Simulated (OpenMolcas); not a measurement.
# doublet GeH3F+ at 4 levels

Wanted: a comparison of 4 runs (U-revPBE/aug-cc-pVDZ, UM06-L/aug-cc-pVDZ, UPBE0/aug-cc-pVDZ, ROMP2/aug-cc-pVDZ) of doublet GeH3F+. 

The results are computed with OpenMolcas 26.06.

1 further run of the same task is left out (it didn't finish).

### Step 1. The molecule

The species is GeH3F+ (5 atoms), meant as a doublet with charge +1. SMILES of the parent species: `[F][GeH3]`. Geometry: relaxed at PBE0-D4/def2-TZVP. That shape belongs to the parent species and isn't relaxed for this state.

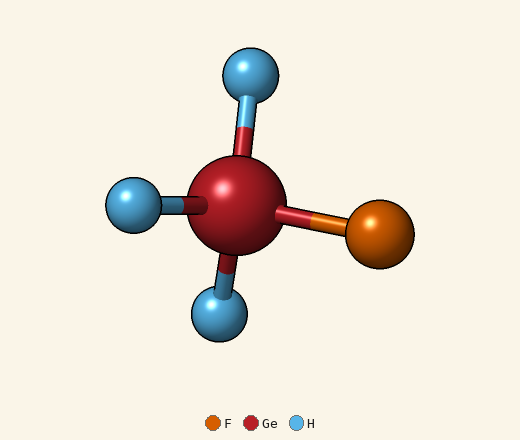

Viewed from a chosen angle; fluorine orange, germanium red, hydrogen blue.

### Step 2. A single-point energy at U-revPBE/aug-cc-pVDZ (run 1)

coord.xyz

```xyz
5

F     -1.046500     0.474300     1.162200
Ge     0.068200    -0.041600    -0.072800
H      1.331000    -0.512000     0.658600
H     -0.627800    -1.178000    -0.831200
H      0.325100     1.183600    -0.958100
```

mol.inp

```
&GATEWAY
BasLib
$CurrDir
Coord
coord.xyz
Basis
aug-cc-pVDZ
Group
NoSym
&SEWARD
GridInput
Grid=UltraFine
End of Grid
&SCF
UHF
Charge
1
Spin
2
KSDFT
revPBE
Thresholds
1e-10 1e-07 1e-07 1e-05
PrOrbitals
1
```

The basis set aug-cc-pVDZ is read from a file made from the Basis Set Exchange's data (not shown).

Launch:

```bash
$ export MOLCAS_MEM=1860
$ pymolcas mol.inp > mol.log
```

Standard output:

```text
--- Start Module: gateway ---
[...]
--- Stop Module: gateway /rc=_RC_ALL_IS_WELL_ ---
--- Start Module: seward ---
[...]
      Basis functions           86
--- Stop Module: seward /rc=_RC_ALL_IS_WELL_ ---
[...]
--- Start Module: scf ---
[...]
       Convergence after  33 Iterations
[...]
::    Total KS-DFT energy                           -2178.0187917572
[...]
      Total spin, S                                     0.5021396302
[...]
      Total electronic charge=   43.000000
      Total            charge=    1.000000
[...]
      Dipole Moment (debye):
      Origin of the operator (angstrom)=   -0.1439    0.0565    0.1622
                   X=  2.2573E+00               Y= -3.2249E+00               Z= -1.5296E+00           Total=  4.2231E+00
      Center of Charge (angstrom)
[...]
--- Stop Module: scf /rc=_RC_ALL_IS_WELL_ ---
[...]
```

It took 60 s on 1 thread of Arm Neoverse V2, shared host; peak memory 0.47 GiB.

### Step 3. The energy at UM06-L/aug-cc-pVDZ (run 2)

test.input

```
>>> EXPORT MOLCAS_PRINT=2

&gateway
 baslib=$CurrDir
 coord
 5
 angstrom
 F       -1.046500       0.474300       1.162200
 Ge       0.068200      -0.041600      -0.072800
 H        1.331000      -0.512000       0.658600
 H       -0.627800      -1.178000      -0.831200
 H        0.325100       1.183600      -0.958100
 basis=aug-cc-pVDZ
 group=NoSym

&seward
 gridinput
 Grid=UltraFine
 End of Grid

&scf
 uhf
 charge=1
 spin=2
 ksdft=M06L
 thresholds=1e-10 1e-07 1e-07 1e-05
 prorbitals=1 2
```

The basis set aug-cc-pVDZ is read from a file made from the Basis Set Exchange's data (not shown).

Launch:

```bash
$ export MOLCAS_MEM=1860
$ pymolcas test.input > test.log
```

Standard output:

```text
--- Start Module: gateway ---
[...]
--- Stop Module: gateway /rc=_RC_ALL_IS_WELL_ ---
--- Start Module: seward ---
[...]
      Basis functions           86
--- Stop Module: seward /rc=_RC_ALL_IS_WELL_ ---
[...]
--- Start Module: scf ---
[...]
       Convergence after  33 Iterations
[...]
::    Total KS-DFT energy                           -2178.1416693123
[...]
      Total spin, S                                     0.5030290053
[...]
      Total electronic charge=   43.000000
      Total            charge=    1.000000
[...]
      Dipole Moment (debye):
      Origin of the operator (angstrom)=   -0.1439    0.0565    0.1622
                   X=  2.3991E+00               Y= -1.0489E+00               Z= -1.4603E+00           Total=  2.9981E+00
      Center of Charge (angstrom)
[...]
--- Stop Module: scf /rc=_RC_ALL_IS_WELL_ ---
[...]
```

Run time: 1.7 min. Hardware: 1 thread of Arm Neoverse V2, shared host; peak memory 0.47 GiB.

Run 3 isn't shown in full; the table further down has it.

### Step 4. A single-point energy at ROMP2/aug-cc-pVDZ (run 4)

calc.input

```
>>> EXPORT MOLCAS_PRINT=2

&GATEWAY
  BasLib=$CurrDir
  Coord
  5
  bohr
  F     -1.97759839     0.89629710     2.19623970
  Ge     0.12887932    -0.07861261    -0.13757206
  H      2.51522547    -0.96753978     1.24457363
  H     -1.18637006    -2.22609737    -1.57074035
  H      0.61434996     2.23667984    -1.81054660
  Basis=aug-cc-pVDZ
  Group=NoSym

&SEWARD

&SCF
  UHF
  Charge=1
  Spin=2
  Thresholds=1e-10 1e-07 1e-07 1e-05
  PrOrbitals=1 1

&RASSCF
  FileOrb=$Project.UnaOrb
  Spin=2
  Nactel=1 0 0
  Inactive=21
  Ras2=1
  OutOrbitals=Canonical
  OrbListing=Few

&CASPT2
  IPEA=0.0
  Frozen=10
```

The basis set aug-cc-pVDZ is read from a file made from the Basis Set Exchange's data (not shown).

Launch:

```bash
$ export MOLCAS_MEM=1860
$ pymolcas calc.input > calc.log
```

Standard output:

```text
--- Start Module: gateway ---
[...]
--- Stop Module: gateway /rc=_RC_ALL_IS_WELL_ ---
[...]
      Basis functions           86
[...]
       Convergence after 256 Iterations
[...]
::    Total SCF energy                              -2176.1096706039
[...]
      Total spin, S                                     0.5119394828
[...]
--- Start Module: rasscf ---
[...]
      Number of active orbitals                  1
[...]
      Spin quantum number                      0.5
[...]
      Active orbitals                            1
[...]
      Number of CSFs                             1
[...]
      Number of root(s) required                 1
[...]
      Convergence after 15 iterations
[...]
      printout of CI-coefficients larger than  0.05 for root  1
      energy=   -2176.104966
      conf/sym  1     Coeff  Weight
             1  u   1.00000 1.00000
      Natural orbitals and occupation numbers for root  1
      sym 1:   1.000000
      ************************************************************************************************************************
      *                                                    Final results                                                     *
[...]
::    RASSCF root number  1 Total energy:  -2176.10496590
[...]
      Total electronic charge=   43.000000
      Total            charge=    1.000000
[...]
      Dipole Moment (debye):
      Origin of the operator (angstrom)=   -0.1439    0.0565    0.1622
                   X=  4.3076E+00               Y= -1.8438E+00               Z= -1.9741E+00           Total=  5.0845E+00
      Center of Charge (angstrom)
[...]
--- Stop Module: rasscf /rc=_RC_ALL_IS_WELL_ ---
[...]
--- Start Module: caspt2 ---
[...]
 ###    WARNING: User changed nr of frozen orbitals.                         ###
 ###############################################################################
[...]
      E2 (Variational):          -0.3321136838
      Total energy:           -2176.4370795821
[...]
      Reference weight:           0.90593
[...]
::    CASPT2 Root  1     Total energy:  -2176.43707958
[...]
--- Stop Module: caspt2 /rc=_RC_ALL_IS_WELL_ ---
[...]
```

Run time: 69 s. Hardware: 1 thread of Arm Neoverse V2, shared host; peak memory 0.47 GiB.

### Step 5. All runs side by side

| run | level | integration grid | frozen core orbitals | energy (Eh) | HOMO energy (eV) | LUMO energy (eV) | ⟨S²⟩ | wall time |
| --- | --- | --- | --- | --- | --- | --- | --- | --- |
| 1 | U-revPBE/aug-cc-pVDZ | UltraFine | – | -2178.018792 | -15.46 | -15.28 | 0.754 | 60 s |
| 2 | UM06-L/aug-cc-pVDZ | UltraFine | – | -2178.141669 | -15.53 | -15.52 | 0.756 | 1.7 min |
| 3 | UPBE0/aug-cc-pVDZ | UltraFine | – | -2177.838604 | -16.61 | -14.78 | 0.760 | 74 s |
| 4 | ROMP2/aug-cc-pVDZ | – | 10 | -2176.437080 | – | – | – | 69 s |

### Step 6. Outcome

| quantity | value |
| --- | --- |
| run 4: total energy | -2176.43708 Eh |

Totals of different functionals can't be ranked against each other. All runs together took 5.1 min, the longest 1.7 min.
